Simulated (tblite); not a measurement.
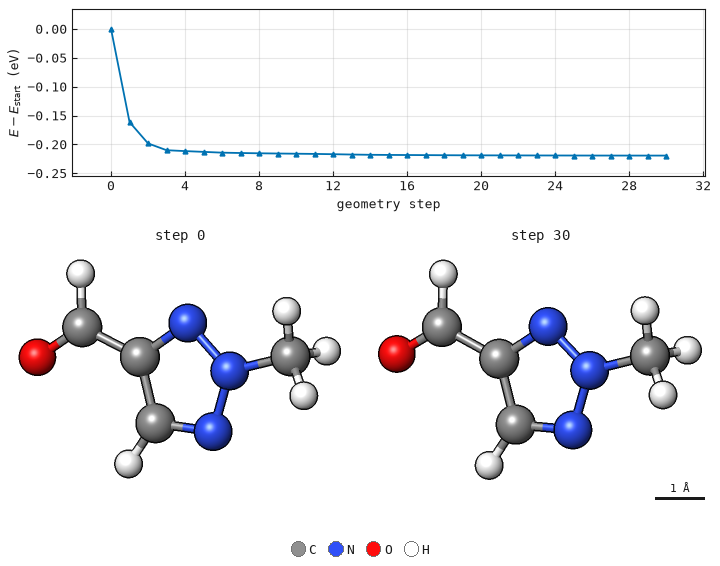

First and last geometry of a relaxation of C4H5N3O, with the history of the run. Style: ball-and-stick. Shown at a tilt.

These are results of tblite 0.8.0, GFN2-xTB geometry optimisation, gas phase, not measurements. 

**Read the history and describe the run.**

It converged. Over 30 geometry steps the energy falls by 0.219 eV. The atom that moves furthest after the best rigid fit is an N atom (0.072 Å). Largest moves by element: N 0.072 Å, O 0.068 Å, H 0.067 Å, C 0.041 Å. Among the contacts that change: N–N 1.365 → 1.299 Å, N–N 1.345 → 1.316 Å, C–O 1.232 → 1.204 Å, C–C 1.441 → 1.453 Å. Among the angles between lasting bonds that change: N–N–C 101.4° → 105.0°, N–N–C 102.1° → 104.9°, C–C–C 127.9° → 130.3°.

```
step  E − E(0), eV
   0        0.0000
   1       -0.1613
   2       -0.1982
   3       -0.2100
   4       -0.2115
   5       -0.2129
   6       -0.2142
   7       -0.2148
   8       -0.2153
   9       -0.2157
  10       -0.2161
  11       -0.2164
  12       -0.2169
  13       -0.2175
  14       -0.2179
  15       -0.2182
  16       -0.2183
  17       -0.2185
  18       -0.2187
  19       -0.2188
  21       -0.2190
  22       -0.2190
  23       -0.2191
  24       -0.2191
  25       -0.2192
  26       -0.2192
  27       -0.2193
  28       -0.2193
  29       -0.2193
  30       -0.2193
```

Cost: the GFN2-xTB geometry optimisation behind this (13 atoms in its input) took 0.14 s of wall time on one thread of Arm Neoverse V1, with a peak memory of 0.18 GiB. The host was shared, so the time is rough.
